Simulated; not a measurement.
C₂H₈AlNO (SMILES C[O][Al]([CH3])[NH2])

| atom | x (Å) | y (Å) | z (Å) |
| --- | --- | --- | --- |
| C | -1.3846 | 0.3075 | -1.7803 |
| O | -1.1148 | -0.4340 | -0.6326 |
| Al | 0.0975 | -0.3836 | 0.5479 |
| C | 1.5410 | 0.9202 | 0.4886 |
| N | -0.0419 | -1.5918 | 1.8263 |
| H | -2.3704 | 0.7812 | -1.7069 |
| H | -0.6462 | 1.1014 | -1.9593 |
| H | -1.3938 | -0.3428 | -2.6627 |
| H | 1.1546 | 1.9437 | 0.5158 |
| H | 2.2315 | 0.8061 | 1.3282 |
| H | 2.1239 | 0.8276 | -0.4329 |
| H | 0.5981 | -1.6906 | 2.5963 |
| H | -0.7743 | -2.2797 | 1.8863 |

Geometry: PBE0-D4/def2-TZVP.

The calculation used RKS PBE0-D4/def2-TZVPP.

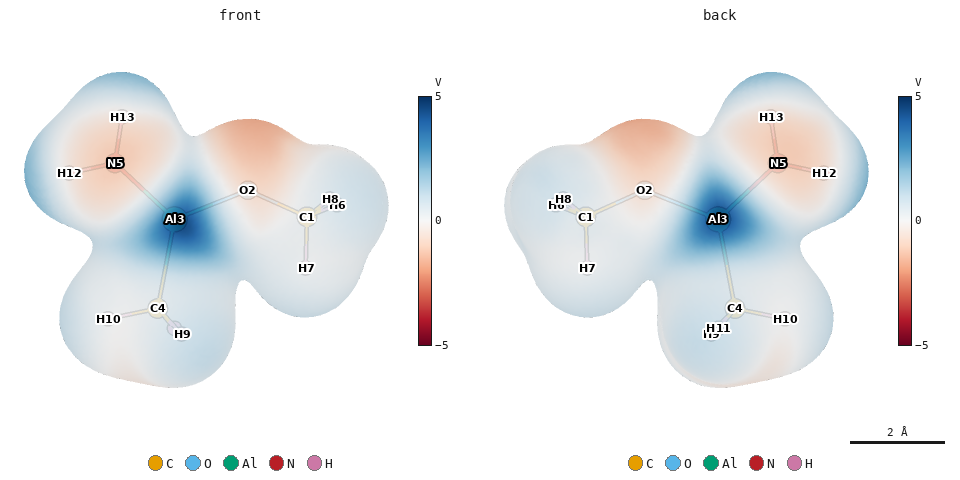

Figure 1. The electrostatic potential painted on the density surface at 0.004 e/bohr³, seen from the front and from behind; the colour scale runs from red (negative) to blue (positive).

Which sites attract a positive test charge, and which a negative one?

A positive charge is drawn to the negative regions and a negative charge to the positive ones. The most negative region (about −1.7 V, or −39 kcal/mol for a unit charge) lies over O2, the most positive (about +4.2 V, or +97 kcal/mol for a unit charge) over Al3. O2 is a likely acceptor of a hydrogen bond.

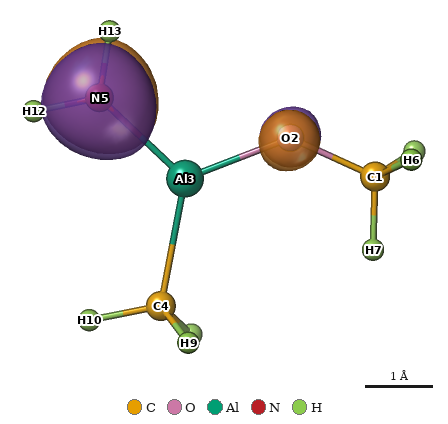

Figure 2. The HOMO at ±0.2 Å⁻³ᐟ² (orange and purple are the two phases), seen across its widest extent.

What is the character of this orbital?

By Hirshfeld shares it lies mainly on N5 (about 65 %) and O2 (about 10 %). Its energy is −7.12 eV.

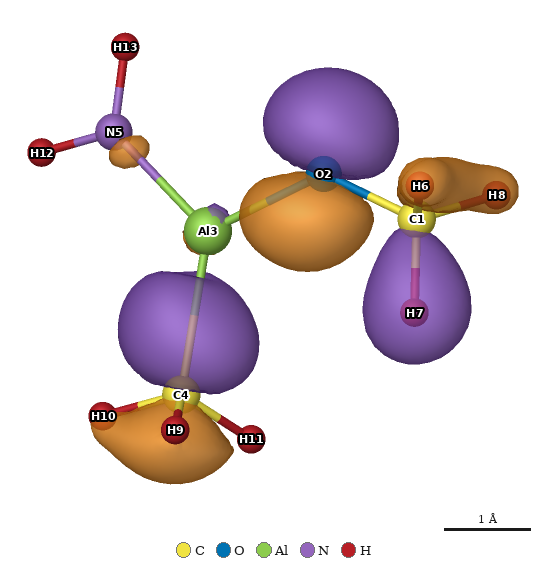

Figure 3. The HOMO−1 at ±0.15 Å⁻³ᐟ² (orange and purple are the two phases), seen at a tilt.

Describe this orbital and give its energy.

It lies mainly on O2 (about 45 %), C4 (about 20 %), Al3 (about 10 %), C1 (about 10 %) and H7 (about 5 %). Its energy is −7.74 eV.

The PBE0-D4/def2-TZVPP single point behind this (13 atoms in its input) took 3.1 s of wall time on 4 threads of Arm Neoverse V1. The command was `dft run in.yaml --threads 4 --pin off --events-out ev --progress --plain --max-ram 10444MiB`. The host was shared, so the time is rough. The program was a development build.
